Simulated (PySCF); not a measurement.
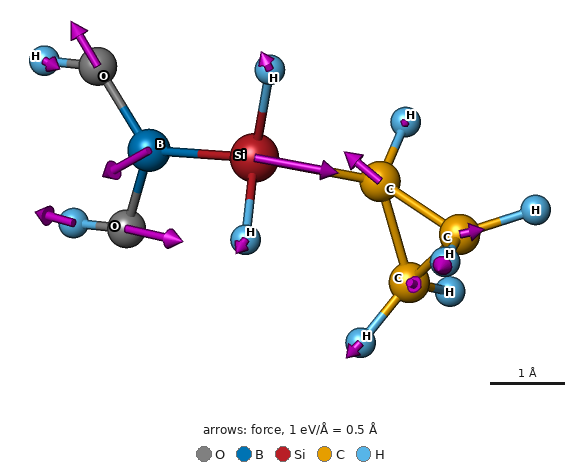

Starting geometry of C3H9BO2Si with the computed forces as purple arrows. A ball-and-stick model, seen from a free direction.

The start comes from GFN2-xTB. Its atoms were then displaced at random by about 0.01 Å.

Theory: PBE0-D3(BJ)/def2-SVP geometry optimisation, gas phase in PySCF. 

### Is this structure relaxed? If not, where do the atoms go?

It isn't relaxed: the largest force vector, on the Si atom, is 2.37 eV/Å. The final displacements have little in common with the starting forces (cosine between the two patterns 0.01). After 23 geometry steps the energy has fallen by 0.227 eV. The atom that moves furthest after the best rigid fit is an O atom (0.83 Å). By element the largest moves are O 0.83 Å, H 0.82 Å, Si 0.19 Å, C 0.17 Å, B 0.07 Å. Near-neighbour distances that change, for instance: B–Si 1.946 → 2.034 Å, C–Si 1.926 → 1.872 Å, H–Si 1.473 → 1.500 Å, H–O 0.938 → 0.965 Å. Among the angles between lasting bonds that change: C–Si–H 104.5° → 111.1°, B–Si–H 116.3° → 110.4°, B–Si–H 114.6° → 109.6°. Among other motions, torsion angles change about B–Si by about 45°. The run took 6.3 min on 1 thread of Arm Neoverse N1, with other jobs on the host.
